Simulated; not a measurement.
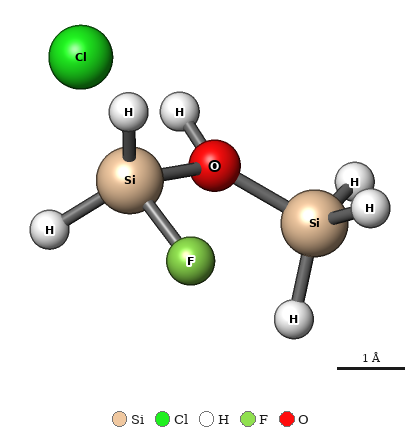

Figure 1. The input geometry (ball-and-stick view, seen at a tilt). Bond lengths as drawn: F–Si 1.66 Å, H–O 1.10 Å, H–Si 1.47 to 1.48 Å and O–Si 1.73 to 1.79 Å.

## Run report: Si₂H₆ClOF, molecular dynamics (part 1 of 3)

Si₂H₆ClOF, computed with RKS r2SCAN/def2-SVP.

It belongs to a series of runs on one base structure; here: dynamics from the highest image of the converged band.

**The input**
```yaml
crystal:
  periodic: [false, false, false]
  atoms:
    - { symbol: Si, position_ang: [-0.117279, -0.137364, -0.049513] }
    - { symbol: Cl, position_ang: [0.210139, -0.31035, 2.453925] }
    - { symbol: H, position_ang: [0.377762, 1.246033, 0.062891] }
    - { symbol: F, position_ang: [-0.848717, -0.118632, -1.541051] }
    - { symbol: H, position_ang: [0.772537, -1.30643, -0.164301] }
    - { symbol: O, position_ang: [-1.70955, -0.450871, 0.714232] }
    - { symbol: Si, position_ang: [-3.25746, -0.640082, -0.042317] }
    - { symbol: H, position_ang: [-3.197678, -1.807293, -0.952633] }
    - { symbol: H, position_ang: [-4.171699, -0.886912, 1.101309] }
    - { symbol: H, position_ang: [-3.594937, 0.618549, -0.746898] }
    - { symbol: H, position_ang: [-1.32472, -0.484548, 1.746056] }
basis:
  gaussian: { orbitals: def2-SVP }
hamiltonian:
  xc: r2scan
md:
  timestep: 0.5
  n_steps: 200
  ensemble: nve
  temperature: 300.0
  initial_velocities: maxwell_boltzmann
  seed: 11832
```

Hardware: 4 threads of Arm Neoverse V2, 24 GiB of memory available, shared host.

Run as:
```bash
dft run input.yaml --threads 4 --pin off --max-ram 5120MiB --backend cpu --events-out ev --progress --plain --runs-dir out
```

**Log**
```
Engine: dft, aarch64-unknown-linux-gnu
Functional definition: r2SCAN
  parameter k0 = 0.174
  parameter k1 = 0.065
  parameter a1 = 4.9479
  exchange = r2scan_x(k0 = k0, k1 = k1, a1 = a1)
  correlation = r2scan_c
1226 factors; their error is unknown
mean field evaluation 1: about -33121.7818 eV, gradient 4.9e1 eV
mean field evaluation 2: about -33114.2990 eV, gradient 8.2e1 eV
mean field evaluation 4: about -33125.6066 eV, gradient 3.8e0 eV
mean field evaluation 8: about -33125.6366 eV, gradient 5.0e-2 eV
mean field evaluation 16: about -33125.5478 eV, gradient 2.6e-5 eV
mean field -33125.54780689 eV, -1217.3414286005 hartree, gradient 2.6e-5 eV, S^2 0.000000; 0 other end points of the search recorded, 0 dependent functions left out
the calculation of the forces begins
reference -33125.54781724 eV, -1217.3414289808 hartree; 34, 34 occupied and 78, 78 virtual orbitals, 1226 factors
md step     0: t =     0.00 fs  T =   300.0 K  F+E_penalty+E_count = -33125.54780689 eV  E_kin = 0.349002 eV  conserved = -33125.19880489 eV  (26 SCF iters)
these checks for a lower state are left out or cut short: starts, cluster_reference, orbital_swaps, neighbouring_geometries, increment
1226 factors; their error is unknown
mean field -33125.54333404 eV, -1217.3412642263 hartree, gradient 9.8e-6 eV, S^2 0.000000; 0 other end points of the search recorded, 0 dependent functions left out
the calculation of the forces begins
reference -33125.54334439 eV, -1217.3412646065 hartree; 34, 34 occupied and 78, 78 virtual orbitals, 1226 factors
md step     1: t =     0.50 fs  T =   296.2 K  F+E_penalty+E_count = -33125.54333404 eV  E_kin = 0.344591 eV  conserved = -33125.19874288 eV  (32 SCF iters)
[... from here on the SCF iterations and repeated set-up lines of each step are left out, up to the last step ...]
md step     2: t =     1.00 fs  T =   285.4 K  F+E_penalty+E_count = -33125.53057751 eV  E_kin = 0.331959 eV  conserved = -33125.19861843 eV  (31 SCF iters)
md step     3: t =     1.50 fs  T =   269.0 K  F+E_penalty+E_count = -33125.51143127 eV  E_kin = 0.312981 eV  conserved = -33125.19845063 eV  (31 SCF iters)
md step     4: t =     2.00 fs  T =   249.5 K  F+E_penalty+E_count = -33125.48848634 eV  E_kin = 0.290220 eV  conserved = -33125.19826669 eV  (31 SCF iters)
md step     5: t =     2.50 fs  T =   229.1 K  F+E_penalty+E_count = -33125.46460218 eV  E_kin = 0.266505 eV  conserved = -33125.19809701 eV  (30 SCF iters)
md step     6: t =     3.00 fs  T =   210.1 K  F+E_penalty+E_count = -33125.44242606 eV  E_kin = 0.244456 eV  conserved = -33125.19796985 eV  (31 SCF iters)
md step     7: t =     3.50 fs  T =   194.3 K  F+E_penalty+E_count = -33125.42394912 eV  E_kin = 0.226045 eV  conserved = -33125.19790431 eV  (30 SCF iters)
md step     8: t =     4.00 fs  T =   182.5 K  F+E_penalty+E_count = -33125.41020591 eV  E_kin = 0.212301 eV  conserved = -33125.19790512 eV  (31 SCF iters)
md step     9: t =     4.50 fs  T =   174.7 K  F+E_penalty+E_count = -33125.40119553 eV  E_kin = 0.203234 eV  conserved = -33125.19796163 eV  (31 SCF iters)
md step    10: t =     5.00 fs  T =   170.2 K  F+E_penalty+E_count = -33125.39603946 eV  E_kin = 0.197988 eV  conserved = -33125.19805189 eV  (31 SCF iters)
md step    11: t =     5.50 fs  T =   167.8 K  F+E_penalty+E_count = -33125.39331772 eV  E_kin = 0.195168 eV  conserved = -33125.19814926 eV  (31 SCF iters)
md step    12: t =     6.00 fs  T =   166.1 K  F+E_penalty+E_count = -33125.39147892 eV  E_kin = 0.193248 eV  conserved = -33125.19823072 eV  (31 SCF iters)
md step    13: t =     6.50 fs  T =   164.1 K  F+E_penalty+E_count = -33125.38920739 eV  E_kin = 0.190926 eV  conserved = -33125.19828101 eV  (31 SCF iters)
md step    14: t =     7.00 fs  T =   161.1 K  F+E_penalty+E_count = -33125.38566721 eV  E_kin = 0.187372 eV  conserved = -33125.19829546 eV  (31 SCF iters)
md step    15: t =     7.50 fs  T =   156.7 K  F+E_penalty+E_count = -33125.38058665 eV  E_kin = 0.182308 eV  conserved = -33125.19827887 eV  (31 SCF iters)
md step    16: t =     8.00 fs  T =   151.3 K  F+E_penalty+E_count = -33125.37419862 eV  E_kin = 0.175956 eV  conserved = -33125.19824294 eV  (28 SCF iters)
md step    17: t =     8.50 fs  T =   145.2 K  F+E_penalty+E_count = -33125.36707769 eV  E_kin = 0.168877 eV  conserved = -33125.19820049 eV  (31 SCF iters)
md step    18: t =     9.00 fs  T =   139.1 K  F+E_penalty+E_count = -33125.35993472 eV  E_kin = 0.161769 eV  conserved = -33125.19816559 eV  (31 SCF iters)
md step    19: t =     9.50 fs  T =   133.5 K  F+E_penalty+E_count = -33125.35341128 eV  E_kin = 0.155262 eV  conserved = -33125.19814894 eV  (32 SCF iters)
md step    20: t =    10.00 fs  T =   128.7 K  F+E_penalty+E_count = -33125.34792805 eV  E_kin = 0.149775 eV  conserved = -33125.19815258 eV  (31 SCF iters)
md step    21: t =    10.50 fs  T =   125.0 K  F+E_penalty+E_count = -33125.34363971 eV  E_kin = 0.145468 eV  conserved = -33125.19817140 eV  (31 SCF iters)
md step    22: t =    11.00 fs  T =   122.3 K  F+E_penalty+E_count = -33125.34051887 eV  E_kin = 0.142329 eV  conserved = -33125.19818963 eV  (32 SCF iters)
md step    23: t =    11.50 fs  T =   120.7 K  F+E_penalty+E_count = -33125.33858362 eV  E_kin = 0.140398 eV  conserved = -33125.19818579 eV  (31 SCF iters)
md step    24: t =    12.00 fs  T =   120.4 K  F+E_penalty+E_count = -33125.33819709 eV  E_kin = 0.140054 eV  conserved = -33125.19814324 eV  (31 SCF iters)
md step    25: t =    12.50 fs  T =   122.2 K  F+E_penalty+E_count = -33125.34027446 eV  E_kin = 0.142209 eV  conserved = -33125.19806545 eV  (31 SCF iters)
md step    26: t =    13.00 fs  T =   127.4 K  F+E_penalty+E_count = -33125.34617047 eV  E_kin = 0.148180 eV  conserved = -33125.19799084 eV  (31 SCF iters)
md step    27: t =    13.50 fs  T =   136.8 K  F+E_penalty+E_count = -33125.35708998 eV  E_kin = 0.159111 eV  conserved = -33125.19797923 eV  (31 SCF iters)
md step    28: t =    14.00 fs  T =   150.5 K  F+E_penalty+E_count = -33125.37319425 eV  E_kin = 0.175116 eV  conserved = -33125.19807860 eV  (32 SCF iters)
md step    29: t =    14.50 fs  T =   167.3 K  F+E_penalty+E_count = -33125.39291550 eV  E_kin = 0.194628 eV  conserved = -33125.19828734 eV  (31 SCF iters)
md step    30: t =    15.00 fs  T =   184.4 K  F+E_penalty+E_count = -33125.41303900 eV  E_kin = 0.214499 eV  conserved = -33125.19854002 eV  (31 SCF iters)
md step    31: t =    15.50 fs  T =   198.5 K  F+E_penalty+E_count = -33125.42969131 eV  E_kin = 0.230948 eV  conserved = -33125.19874343 eV  (31 SCF iters)
md step    32: t =    16.00 fs  T =   207.1 K  F+E_penalty+E_count = -33125.43973536 eV  E_kin = 0.240908 eV  conserved = -33125.19882735 eV  (31 SCF iters)
md step    33: t =    16.50 fs  T =   208.9 K  F+E_penalty+E_count = -33125.44183662 eV  E_kin = 0.243062 eV  conserved = -33125.19877455 eV  (31 SCF iters)
md step    34: t =    17.00 fs  T =   204.7 K  F+E_penalty+E_count = -33125.43674429 eV  E_kin = 0.238126 eV  conserved = -33125.19861836 eV  (27 SCF iters)
md step    35: t =    17.50 fs  T =   196.3 K  F+E_penalty+E_count = -33125.42681492 eV  E_kin = 0.228397 eV  conserved = -33125.19841761 eV  (31 SCF iters)
md step    36: t =    18.00 fs  T =   186.4 K  F+E_penalty+E_count = -33125.41513402 eV  E_kin = 0.216905 eV  conserved = -33125.19822935 eV  (31 SCF iters)
md step    37: t =    18.50 fs  T =   177.5 K  F+E_penalty+E_count = -33125.40463965 eV  E_kin = 0.206548 eV  conserved = -33125.19809175 eV  (31 SCF iters)
md step    38: t =    19.00 fs  T =   171.5 K  F+E_penalty+E_count = -33125.39751781 eV  E_kin = 0.199499 eV  conserved = -33125.19801871 eV  (31 SCF iters)
md step    39: t =    19.50 fs  T =   169.3 K  F+E_penalty+E_count = -33125.39495835 eV  E_kin = 0.196953 eV  conserved = -33125.19800581 eV  (30 SCF iters)
md step    40: t =    20.00 fs  T =   171.2 K  F+E_penalty+E_count = -33125.39720127 eV  E_kin = 0.199162 eV  conserved = -33125.19803937 eV  (32 SCF iters)
md step    41: t =    20.50 fs  T =   176.7 K  F+E_penalty+E_count = -33125.40372572 eV  E_kin = 0.205617 eV  conserved = -33125.19810845 eV  (32 SCF iters)
md step    42: t =    21.00 fs  T =   185.0 K  F+E_penalty+E_count = -33125.41341546 eV  E_kin = 0.215203 eV  conserved = -33125.19821206 eV  (30 SCF iters)
md step    43: t =    21.50 fs  T =   194.5 K  F+E_penalty+E_count = -33125.42459690 eV  E_kin = 0.226238 eV  conserved = -33125.19835906 eV  (31 SCF iters)
md step    44: t =    22.00 fs  T =   203.2 K  F+E_penalty+E_count = -33125.43495201 eV  E_kin = 0.236393 eV  conserved = -33125.19855943 eV  (32 SCF iters)
md step    45: t =    22.50 fs  T =   208.6 K  F+E_penalty+E_count = -33125.44144772 eV  E_kin = 0.242643 eV  conserved = -33125.19880479 eV  (31 SCF iters)
md step    46: t =    23.00 fs  T =   207.6 K  F+E_penalty+E_count = -33125.44057651 eV  E_kin = 0.241538 eV  conserved = -33125.19903834 eV  (30 SCF iters)
md step    47: t =    23.50 fs  T =   197.8 K  F+E_penalty+E_count = -33125.42930682 eV  E_kin = 0.230165 eV  conserved = -33125.19914150 eV  (30 SCF iters)
md step    48: t =    24.00 fs  T =   178.8 K  F+E_penalty+E_count = -33125.40692292 eV  E_kin = 0.207965 eV  conserved = -33125.19895827 eV  (31 SCF iters)
md step    49: t =    24.50 fs  T =   153.7 K  F+E_penalty+E_count = -33125.37721555 eV  E_kin = 0.178799 eV  conserved = -33125.19841674 eV  (31 SCF iters)
md step    50: t =    25.00 fs  T =   130.3 K  F+E_penalty+E_count = -33125.34923811 eV  E_kin = 0.151554 eV  conserved = -33125.19768380 eV  (30 SCF iters)
md step    51: t =    25.50 fs  T =   118.0 K  F+E_penalty+E_count = -33125.33450026 eV  E_kin = 0.137327 eV  conserved = -33125.19717365 eV  (31 SCF iters)
md step    52: t =    26.00 fs  T =   123.4 K  F+E_penalty+E_count = -33125.34077859 eV  E_kin = 0.143524 eV  conserved = -33125.19725491 eV  (28 SCF iters)
md step    53: t =    26.50 fs  T =   145.2 K  F+E_penalty+E_count = -33125.36680134 eV  E_kin = 0.168901 eV  conserved = -33125.19790028 eV  (31 SCF iters)
md step    54: t =    27.00 fs  T =   175.3 K  F+E_penalty+E_count = -33125.40265571 eV  E_kin = 0.203948 eV  conserved = -33125.19870771 eV  (30 SCF iters)
md step    55: t =    27.50 fs  T =   203.2 K  F+E_penalty+E_count = -33125.43563788 eV  E_kin = 0.236374 eV  conserved = -33125.19926406 eV  (31 SCF iters)
md step    56: t =    28.00 fs  T =   221.0 K  F+E_penalty+E_count = -33125.45648187 eV  E_kin = 0.257064 eV  conserved = -33125.19941836 eV  (31 SCF iters)
md step    57: t =    28.50 fs  T =   225.8 K  F+E_penalty+E_count = -33125.46196014 eV  E_kin = 0.262709 eV  conserved = -33125.19925136 eV  (30 SCF iters)
md step    58: t =    29.00 fs  T =   219.2 K  F+E_penalty+E_count = -33125.45396143 eV  E_kin = 0.255039 eV  conserved = -33125.19892214 eV  (31 SCF iters)
md step    59: t =    29.50 fs  T =   205.1 K  F+E_penalty+E_count = -33125.43720431 eV  E_kin = 0.238648 eV  conserved = -33125.19855637 eV  (31 SCF iters)
md step    60: t =    30.00 fs  T =   188.3 K  F+E_penalty+E_count = -33125.41725817 eV  E_kin = 0.219034 eV  conserved = -33125.19822386 eV  (31 SCF iters)
md step    61: t =    30.50 fs  T =   173.1 K  F+E_penalty+E_count = -33125.39933926 eV  E_kin = 0.201381 eV  conserved = -33125.19795845 eV  (31 SCF iters)
md step    62: t =    31.00 fs  T =   163.2 K  F+E_penalty+E_count = -33125.38766945 eV  E_kin = 0.189888 eV  conserved = -33125.19778150 eV  (31 SCF iters)
md step    63: t =    31.50 fs  T =   161.0 K  F+E_penalty+E_count = -33125.38506296 eV  E_kin = 0.187347 eV  conserved = -33125.19771573 eV  (30 SCF iters)
md step    64: t =    32.00 fs  T =   167.4 K  F+E_penalty+E_count = -33125.39254430 eV  E_kin = 0.194760 eV  conserved = -33125.19778431 eV  (31 SCF iters)
md step    65: t =    32.50 fs  T =   181.4 K  F+E_penalty+E_count = -33125.40899902 eV  E_kin = 0.210997 eV  conserved = -33125.19800152 eV  (32 SCF iters)
md step    66: t =    33.00 fs  T =   200.0 K  F+E_penalty+E_count = -33125.43101067 eV  E_kin = 0.232656 eV  conserved = -33125.19835455 eV  (30 SCF iters)
md step    67: t =    33.50 fs  T =   218.7 K  F+E_penalty+E_count = -33125.45314814 eV  E_kin = 0.254365 eV  conserved = -33125.19878320 eV  (30 SCF iters)
md step    68: t =    34.00 fs  T =   231.9 K  F+E_penalty+E_count = -33125.46899503 eV  E_kin = 0.269829 eV  conserved = -33125.19916570 eV  (31 SCF iters)
md step    69: t =    34.50 fs  T =   235.3 K  F+E_penalty+E_count = -33125.47308528 eV  E_kin = 0.273752 eV  conserved = -33125.19933368 eV  (32 SCF iters)
md step    70: t =    35.00 fs  T =   227.2 K  F+E_penalty+E_count = -33125.46344171 eV  E_kin = 0.264297 eV  conserved = -33125.19914430 eV  (31 SCF iters)
md step    71: t =    35.50 fs  T =   210.5 K  F+E_penalty+E_count = -33125.44355365 eV  E_kin = 0.244941 eV  conserved = -33125.19861252 eV  (27 SCF iters)
md step    72: t =    36.00 fs  T =   192.5 K  F+E_penalty+E_count = -33125.42190160 eV  E_kin = 0.223906 eV  conserved = -33125.19799514 eV  (30 SCF iters)
md step    73: t =    36.50 fs  T =   180.8 K  F+E_penalty+E_count = -33125.40797412 eV  E_kin = 0.210302 eV  conserved = -33125.19767253 eV  (31 SCF iters)
md step    74: t =    37.00 fs  T =   179.5 K  F+E_penalty+E_count = -33125.40667210 eV  E_kin = 0.208829 eV  conserved = -33125.19784273 eV  (31 SCF iters)
md step    75: t =    37.50 fs  T =   186.6 K  F+E_penalty+E_count = -33125.41543709 eV  E_kin = 0.217094 eV  conserved = -33125.19834300 eV  (31 SCF iters)
md step    76: t =    38.00 fs  T =   195.8 K  F+E_penalty+E_count = -33125.42656049 eV  E_kin = 0.227739 eV  conserved = -33125.19882126 eV  (31 SCF iters)
md step    77: t =    38.50 fs  T =   200.6 K  F+E_penalty+E_count = -33125.43236428 eV  E_kin = 0.233337 eV  conserved = -33125.19902683 eV  (31 SCF iters)
md step    78: t =    39.00 fs  T =   197.8 K  F+E_penalty+E_count = -33125.42906136 eV  E_kin = 0.230126 eV  conserved = -33125.19893530 eV  (31 SCF iters)
md step    79: t =    39.50 fs  T =   188.0 K  F+E_penalty+E_count = -33125.41740208 eV  E_kin = 0.218740 eV  conserved = -33125.19866181 eV  (31 SCF iters)
md step    80: t =    40.00 fs  T =   174.3 K  F+E_penalty+E_count = -33125.40112292 eV  E_kin = 0.202782 eV  conserved = -33125.19834140 eV  (31 SCF iters)
md step    81: t =    40.50 fs  T =   160.6 K  F+E_penalty+E_count = -33125.38493028 eV  E_kin = 0.186864 eV  conserved = -33125.19806591 eV  (30 SCF iters)
md step    82: t =    41.00 fs  T =   150.6 K  F+E_penalty+E_count = -33125.37302600 eV  E_kin = 0.175148 eV  conserved = -33125.19787830 eV  (32 SCF iters)
md step    83: t =    41.50 fs  T =   146.6 K  F+E_penalty+E_count = -33125.36834797 eV  E_kin = 0.170559 eV  conserved = -33125.19778939 eV  (32 SCF iters)
md step    84: t =    42.00 fs  T =   150.0 K  F+E_penalty+E_count = -33125.37231746 eV  E_kin = 0.174520 eV  conserved = -33125.19779711 eV  (30 SCF iters)
md step    85: t =    42.50 fs  T =   160.7 K  F+E_penalty+E_count = -33125.38482978 eV  E_kin = 0.186934 eV  conserved = -33125.19789627 eV  (31 SCF iters)
md step    86: t =    43.00 fs  T =   177.3 K  F+E_penalty+E_count = -33125.40431628 eV  E_kin = 0.206231 eV  conserved = -33125.19808506 eV  (31 SCF iters)
md step    87: t =    43.50 fs  T =   197.2 K  F+E_penalty+E_count = -33125.42779588 eV  E_kin = 0.229434 eV  conserved = -33125.19836178 eV  (31 SCF iters)
md step    88: t =    44.00 fs  T =   216.8 K  F+E_penalty+E_count = -33125.45096073 eV  E_kin = 0.252246 eV  conserved = -33125.19871519 eV  (31 SCF iters)
md step    89: t =    44.50 fs  T =   231.6 K  F+E_penalty+E_count = -33125.46847399 eV  E_kin = 0.269378 eV  conserved = -33125.19909628 eV  (27 SCF iters)
md step    90: t =    45.00 fs  T =   236.8 K  F+E_penalty+E_count = -33125.47485221 eV  E_kin = 0.275462 eV  conserved = -33125.19939002 eV  (31 SCF iters)
md step    91: t =    45.50 fs  T =   229.4 K  F+E_penalty+E_count = -33125.46632404 eV  E_kin = 0.266912 eV  conserved = -33125.19941158 eV  (30 SCF iters)
md step    92: t =    46.00 fs  T =   210.3 K  F+E_penalty+E_count = -33125.44359194 eV  E_kin = 0.244603 eV  conserved = -33125.19898943 eV  (31 SCF iters)
md step    93: t =    46.50 fs  T =   185.6 K  F+E_penalty+E_count = -33125.41410904 eV  E_kin = 0.215945 eV  conserved = -33125.19816424 eV  (30 SCF iters)
md step    94: t =    47.00 fs  T =   166.5 K  F+E_penalty+E_count = -33125.39102052 eV  E_kin = 0.193681 eV  conserved = -33125.19733974 eV  (31 SCF iters)
md step    95: t =    47.50 fs  T =   163.2 K  F+E_penalty+E_count = -33125.38693225 eV  E_kin = 0.189848 eV  conserved = -33125.19708474 eV  (31 SCF iters)
md step    96: t =    48.00 fs  T =   178.8 K  F+E_penalty+E_count = -33125.40564685 eV  E_kin = 0.208026 eV  conserved = -33125.19762079 eV  (31 SCF iters)
md step    97: t =    48.50 fs  T =   206.7 K  F+E_penalty+E_count = -33125.43904340 eV  E_kin = 0.240463 eV  conserved = -33125.19858076 eV  (30 SCF iters)
md step    98: t =    49.00 fs  T =   234.7 K  F+E_penalty+E_count = -33125.47236512 eV  E_kin = 0.272993 eV  conserved = -33125.19937235 eV  (31 SCF iters)
md step    99: t =    49.50 fs  T =   252.1 K  F+E_penalty+E_count = -33125.49294341 eV  E_kin = 0.293280 eV  conserved = -33125.19966382 eV  (31 SCF iters)
md step   100: t =    50.00 fs  T =   254.4 K  F+E_penalty+E_count = -33125.49545421 eV  E_kin = 0.295967 eV  conserved = -33125.19948716 eV  (29 SCF iters)
md step   101: t =    50.50 fs  T =   243.1 K  F+E_penalty+E_count = -33125.48185392 eV  E_kin = 0.282804 eV  conserved = -33125.19904988 eV  (30 SCF iters)
md step   102: t =    51.00 fs  T =   223.4 K  F+E_penalty+E_count = -33125.45845217 eV  E_kin = 0.259901 eV  conserved = -33125.19855091 eV  (30 SCF iters)
md step   103: t =    51.50 fs  T =   201.8 K  F+E_penalty+E_count = -33125.43284007 eV  E_kin = 0.234723 eV  conserved = -33125.19811681 eV  (30 SCF iters)
md step   104: t =    52.00 fs  T =   183.9 K  F+E_penalty+E_count = -33125.41179696 eV  E_kin = 0.213984 eV  conserved = -33125.19781313 eV  (30 SCF iters)
md step   105: t =    52.50 fs  T =   174.0 K  F+E_penalty+E_count = -33125.40012955 eV  E_kin = 0.202456 eV  conserved = -33125.19767313 eV  (30 SCF iters)
md step   106: t =    53.00 fs  T =   173.9 K  F+E_penalty+E_count = -33125.40005154 eV  E_kin = 0.202333 eV  conserved = -33125.19771839 eV  (31 SCF iters)
md step   107: t =    53.50 fs  T =   183.0 K  F+E_penalty+E_count = -33125.41081801 eV  E_kin = 0.212855 eV  conserved = -33125.19796255 eV  (26 SCF iters)
```

The r2SCAN/def2-SVP dynamics run behind this (11 atoms in its input) took 8.4 min on 4 threads of Arm Neoverse V2. The machine was shared, so the time is rough. The program was a development build.
